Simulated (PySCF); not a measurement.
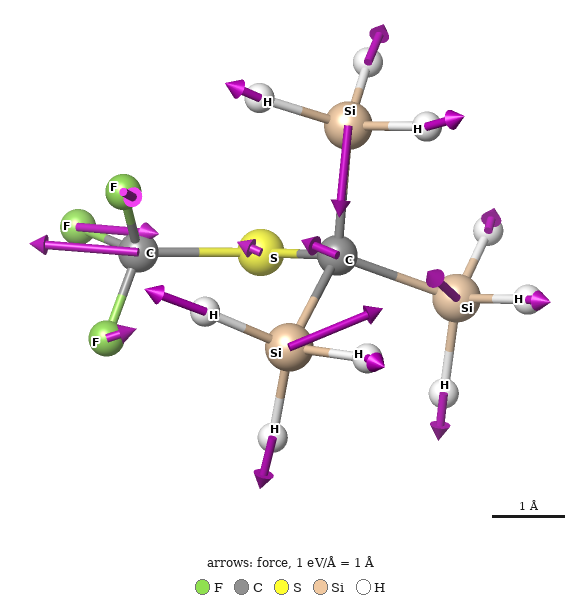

Starting geometry of C2H9F3SSi3 with the computed forces as purple arrows. A ball-and-stick model, seen face on.

The start comes from GFN2-xTB. Its atoms were then displaced at random by about 0.01 Å.

Level of theory: PySCF, PBE0-D3(BJ)/def2-SVP geometry optimisation, gas phase. 

> Is this structure relaxed? If not, where do the atoms go?

It isn't relaxed: the largest force vector, on a C atom, is 1.57 eV/Å. The final displacements have little in common with the starting forces (cosine between the two patterns 0.15). The largest move after the best rigid fit is that of an F atom, 0.54 Å. Largest moves by element: F 0.54 Å, H 0.27 Å, C 0.14 Å, Si 0.12 Å, S 0.10 Å. Among the contacts that change: H–Si 1.440 → 1.491 Å, C–F 1.363 → 1.326 Å, H–Si 1.462 → 1.496 Å, C–Si 1.931 → 1.908 Å. Among the angles between lasting bonds that change: Si–C–Si 110.9° → 105.8°, S–C–Si 110.5° → 114.8°, S–C–Si 108.0° → 112.1°. The energy falls by 0.244 eV in 10 geometry steps. Cost: 6.6 min on 1 thread of Arm Neoverse N1 (shared host).
